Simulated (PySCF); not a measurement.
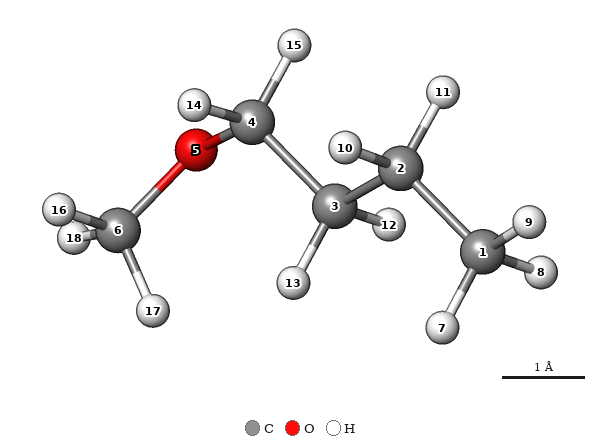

*The structure (ball-and-stick view, seen at a tilt; atoms are numbered from 1 in the order of the input).*

Bond lengths as drawn: C–C 1.52 Å, C–H 1.10 to 1.11 Å and C–O 1.39 to 1.40 Å.

**NMR shielding calculation, with input and output: C5H12O**

- system: C5H12O, SMILES CCCCOC
- method: GIAO WP04/pcSseg-1 NMR shielding, non-relativistic, IEF-PCM chloroform (PySCF 2.14.0)

The geometry comes from this level: PBE0-D3(BJ)/def2-SVP. Figures and captions count atoms from 1; the log counts them from 0 in places.

**What the program printed**
```
coarse grid: 13960 points
cycle   1  E = -279.4742067979  dE =  3.100e-01  |g| = 9.198e-01  |ddm| = 3.550e+00
cycle   2  E = -279.2822530943  dE =  1.920e-01  |g| = 1.344e+00  |ddm| = 1.913e+00
cycle   3  E = -279.6432523274  dE = -3.610e-01  |g| = 1.602e-01  |ddm| = 1.352e+00
cycle   4  E = -279.6475153966  dE = -4.263e-03  |g| = 5.610e-02  |ddm| = 1.327e-01
cycle   5  E = -279.6482471386  dE = -7.317e-04  |g| = 7.871e-03  |ddm| = 4.624e-02
cycle   6  E = -279.6482589992  dE = -1.186e-05  |g| = 2.998e-03  |ddm| = 7.646e-03
cycle   7  E = -279.6482611538  dE = -2.155e-06  |g| = 4.290e-04  |ddm| = 2.477e-03
final grid: 131712 points
cycle   8  E = -279.7178742723  dE = -7.023e-05  |g| = 1.154e-02  |ddm| = 3.584e-02
cycle   9  E = -279.7178460114  dE =  2.826e-05  |g| = 1.665e-02  |ddm| = 1.825e-02
cycle  10  E = -279.7179035369  dE = -5.753e-05  |g| = 1.826e-03  |ddm| = 1.101e-02
cycle  11  E = -279.7179041806  dE = -6.437e-07  |g| = 1.604e-04  |ddm| = 1.498e-03
cycle  12  E = -279.7179041855  dE = -4.849e-09  |g| = 5.732e-05  |ddm| = 1.669e-04
cycle  13  E = -279.7179041862  dE = -6.900e-10  |g| = 2.267e-05  |ddm| = 5.910e-05
```

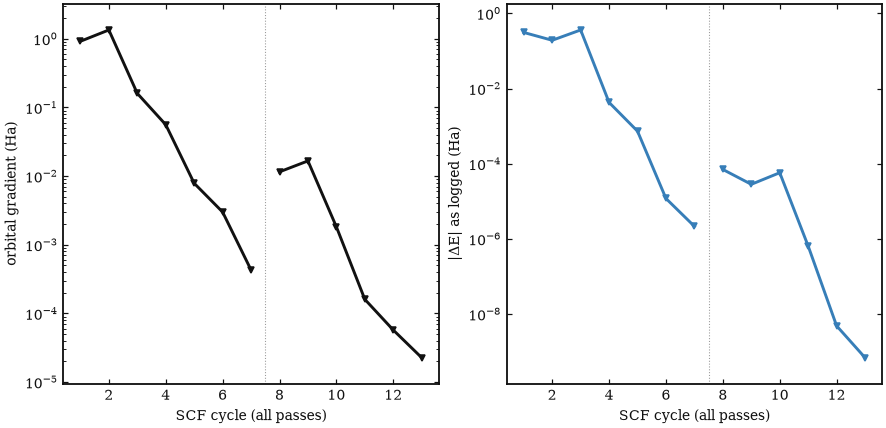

*Convergence of the self-consistent field: orbital gradient and size of the energy change against the SCF cycle. The dotted line marks the change from a coarse to the final integration grid.*

The first 7 cycles use a coarse grid, the final grid takes over at cycle 8, and the field converges after 13 cycles in all.

```
converged SCF energy = -279.7179041862

GIAO shielding tensors (ppm)
atom      isotropic    diamagn.    paramagn.     s11        s22        s33       span
  0 C      154.883     245.785     -90.902    144.361    148.176    172.112     27.750
  1 C      148.828     249.657    -100.828    140.027    147.958    158.500     18.472
  2 C      140.263     253.911    -113.648    117.571    145.984    157.235     39.664
  3 C       97.715     248.730    -151.015     64.133     81.524    147.488     83.355
  4 O      297.921     397.093     -99.172    263.435    294.954    335.373     71.938
  5 C      114.244     244.721    -130.478     80.036     95.350    167.345     87.309
  6 H       30.646      30.150       0.496     26.850     29.099     35.991      9.142
  7 H       30.612      29.416       1.197     26.868     28.919     36.050      9.181
  8 H       30.412      26.536       3.876     26.353     27.813     37.071     10.718
  9 H       30.635      32.778      -2.143     25.982     30.532     35.390      9.408
 10 H       30.533      31.839      -1.306     25.946     30.295     35.357      9.411
 11 H       30.503      34.470      -3.968     26.610     30.776     34.121      7.511
 12 H       29.905      35.977      -6.072     25.184     31.238     33.291      8.107
 13 H       28.575      33.205      -4.630     24.126     30.084     31.513      7.387
 14 H       28.103      31.535      -3.431     23.273     29.394     31.643      8.370
 15 H       28.760      29.307      -0.548     25.678     26.307     34.295      8.617
 16 H       28.181      31.501      -3.320     24.073     27.154     33.317      9.244
 17 H       28.179      26.910       1.269     24.576     25.858     34.102      9.525
```

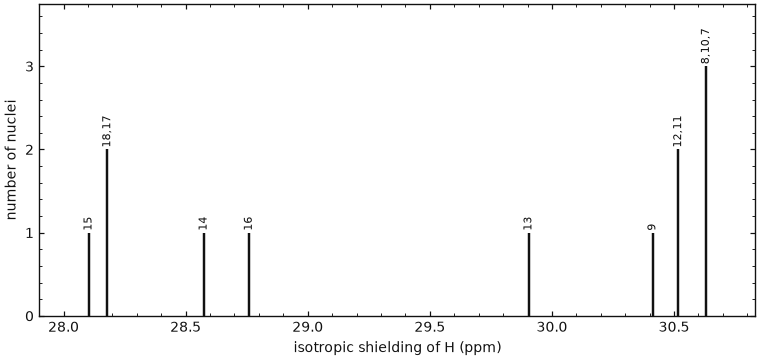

*Isotropic shieldings of the hydrogen nuclei in this fixed geometry, labelled by atom number; shielding grows to the right, so chemical shift grows to the left.*

The least shielded is H15 (28.1 ppm), the most shielded H7 (30.6 ppm).

The run was set up as follows.

**Input**
```
{"job": {"xc": "WP04", "basis": "pcSseg-1", "solvent": "chloroform", "kind": "nmr", "pop": false}, "charge": 0, "multiplicity": 1}
C     -2.673591     0.512731    -0.096477
C     -1.535633    -0.459944     0.168074
C     -0.180097     0.055805    -0.294280
C      0.948796    -0.923373    -0.007603
O      2.193601    -0.536930    -0.517276
C      2.813672     0.500993     0.173744
H     -2.509172     1.470108     0.424063
H     -2.766235     0.735879    -1.171539
H     -3.639485     0.110380     0.244876
H     -1.489949    -0.688849     1.248065
H     -1.747516    -1.422587    -0.331137
H     -0.198521     0.254970    -1.380103
H      0.024627     1.024679     0.194678
H      1.018236    -1.104080     1.087047
H      0.716238    -1.893915    -0.476297
H      2.913316     0.275627     1.255278
H      2.281273     1.467230     0.077962
H      3.821678     0.627595    -0.246983
```

The first line tells a small driver script what to run in PySCF; the rest is the geometry in Å.

Launched with:
```bash
OMP_NUM_THREADS=1 python <driver script> task.json out
```

**Summary**

- outcome: converged
- total energy: −279.717904 hartree
- HOMO: −8.41 eV
- LUMO: 0.16 eV
- dipole moment: 1.70 D
- isotropic shielding, C: 97.7 to 154.9 ppm
- isotropic shielding, O: 297.9 ppm
- isotropic shielding, H: 28.1 to 30.6 ppm
- hardware: 1 CPU thread, shared host
- wall time: 17 s
- peak memory: 0.99 GiB

Hardware: one thread of Arm Neoverse V1. The machine was shared with other jobs.
